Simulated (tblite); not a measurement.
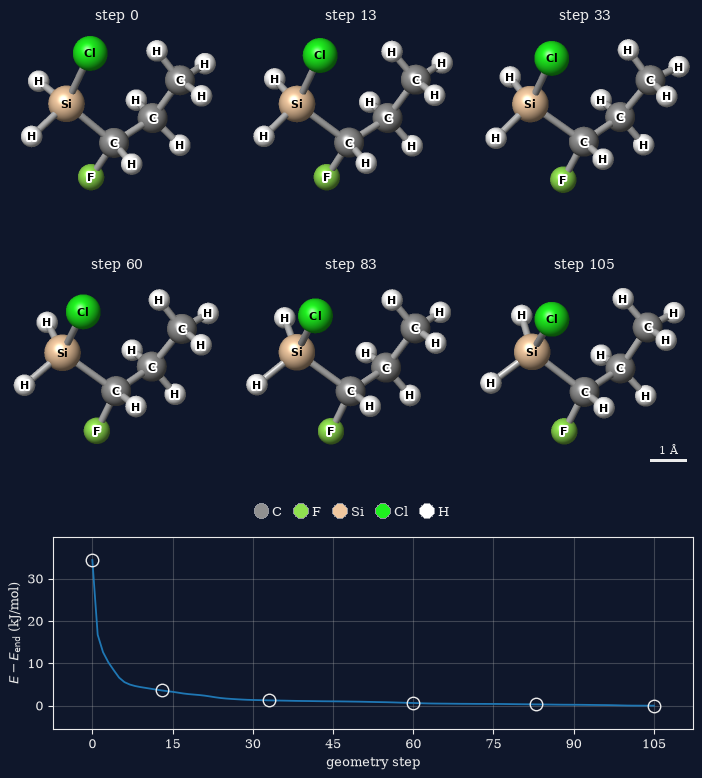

Frames of a relaxation of C₃H₈ClFSi, marked on the history of the run. Style: ball-and-stick. Shown at a tilt.

Computed with GFN2-xTB geometry optimisation, gas phase (tblite 0.8.0). 

**Describe the path.**

Over 105 geometry steps the energy falls by 34.4 kJ/mol. The atom that moves furthest after the best rigid fit is the Cl atom (0.62 Å). By element the largest moves are Cl 0.62 Å, H 0.60 Å, F 0.32 Å, C 0.14 Å, Si 0.08 Å. Near-neighbour distances that change, for instance: C–Si 1.842 → 1.928 Å, Cl–Si 2.077 → 2.014 Å, C–H 1.128 → 1.087 Å, C–C 1.491 → 1.525 Å. Among the angles between lasting bonds that change: H–Si–H 104.4° → 112.0°, C–Si–Cl 114.6° → 108.5°, C–C–H 105.8° → 110.1°. Among other motions, groups turn about C–Si by about 30°. From step 0 to 13: the Cl atom moves most (0.13 Å), energy −30.8 kJ/mol. From step 13 to 33: the F atom moves most (0.17 Å), energy −2.34 kJ/mol. From step 33 to 60: an H atom moves most (0.18 Å), energy −0.62 kJ/mol. From step 60 to 83: an H atom moves most (0.17 Å), energy −0.33 kJ/mol. From step 83 to 105: H atoms move most (0.14 Å), energy −0.30 kJ/mol.

The GFN2-xTB geometry optimisation behind this (14 atoms in its input) took 1 s of wall time on one thread of Arm Neoverse N1, with a peak memory of 0.18 GiB. The host was shared with other jobs.
